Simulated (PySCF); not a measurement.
## BSiN$_{2}$H$_{7}$O: excited-state calculation

BSiN$_{2}$H$_{7}$O, SMILES NB(N)O[SiH3], computed with TDA (BP86)/cc-pVDZ, RKS (PySCF 2.14.0).

The geometry comes from this level: PBE0-D4/def2-TZVP.

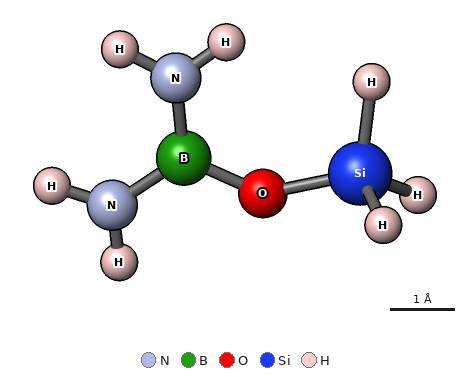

The structure as given in the input (ball-and-stick view, seen at a tilt).

Input file (calc.py)
```python
from pyscf import gto, dft, tdscf

system = gto.Mole()
system.atom = '''
N   -0.955300   1.062000   0.633400
B   -0.317400  -0.203400   0.683600
N   -0.417900  -1.056700   1.806000
O    0.443800  -0.654600  -0.382800
Si   1.035500  -0.013600  -1.759000
H   -0.945100   1.640000  -0.186500
H   -1.534000   1.417600   1.371200
H    0.056400  -1.940100   1.828600
H   -0.952400  -0.850100   2.628000
H    0.214400   1.144800  -2.217900
H    1.017600  -1.057700  -2.812900
H    2.431200   0.456500  -1.557400
'''
system.spin = 0
system.max_memory = 1860
system.verbose = 3
system.basis = 'cc-pvdz'
system.charge = 0
system.build()

mf = dft.RKS(system, xc='bp86')
mf.grids.level = 6
mf.conv_tol = 1e-10
mf.kernel()
if not mf.converged:
    mf = mf.newton().run(mf.mo_coeff, mf.mo_occ)

etot = mf.e_tot
print(f'total energy: {etot:.8f} hartree')

td = mf.TDA()
td.nstates = 3
td.kernel()
td.analyze()
roots = td.e * 27.211386
osc = td.oscillator_strength()
print('state   eV      nm      f')
for i, (w, f) in enumerate(zip(roots, osc), 1):
    print('%3d %9.4f %8.1f %9.5f' % (i, w, 1239.842 / w, f))
```

Launch command:
```bash
OMP_NUM_THREADS=1 python calc.py
```

Output
```
converged SCF energy = -503.461209562113
total energy: -503.46120956 hartree
Excitation energies (eV)
[5.30958838 6.3218126  6.50824734]

** Singlet excitation energies and oscillator strengths **
state   eV      nm      f
  1    5.3096    233.5   0.00038
  2    6.3218    196.1   0.00207
  3    6.5082    190.5   0.00120
```

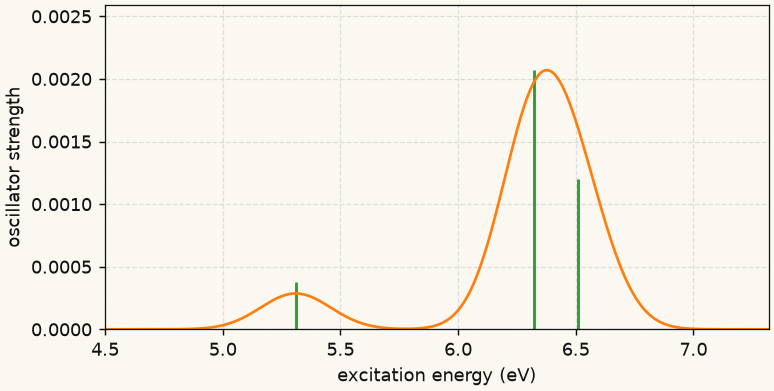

Computed excitations as sticks (degenerate states added up, dark ones marked on the axis), with a Gaussian envelope of 0.35 eV full width at half maximum, scaled to the tallest. Of the 3 states the lowest lies at 5.31 eV (f = 0.000); the strongest line is at 6.32 eV, or 196 nm (f = 0.002).

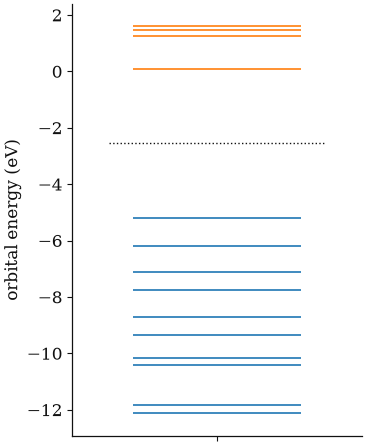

Orbital energies near the frontier; the dotted line parts filled from empty levels, and levels within 0.02 eV of each other stand side by side. Highest filled −5.19 eV, lowest empty 0.09 eV, 5.28 eV apart.

Key numbers

- outcome: converged
- total energy: −503.461210 hartree
- basis functions: 109
- HOMO: −5.19 eV
- LUMO: 0.09 eV
- dipole moment: 1.82 D
- lowest excitation: 5.31 eV
- hardware: 1 thread of Arm Neoverse V2, 24 GiB of memory available, shared host
- wall time: 5.2 min
- peak memory: 1.1 GiB
